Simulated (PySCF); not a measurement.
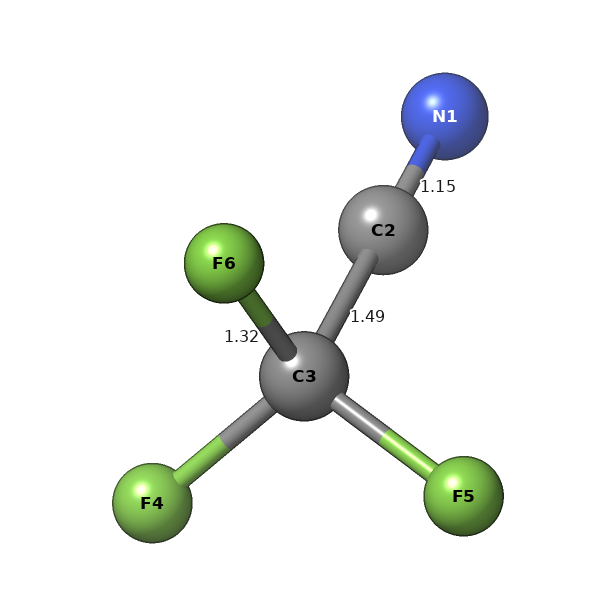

The numbers beside the sticks are distances in Å. Sticks don't show bond order. The computed structure is the end point of a PBE0-D3(BJ)/def2-SVP optimisation. No frequency run is at hand to confirm it as a minimum.

> Which of the marked bonds are single, double, triple or aromatic?

N1–C2 triple; C2–C3 single; C3–F6 single.

> Write the SMILES.

N#CC(F)(F)F

The PBE0-D3(BJ)/def2-SVP geometry optimisation behind this (6 atoms in its input) took 17 s (wall time) on one thread (processor not recorded).
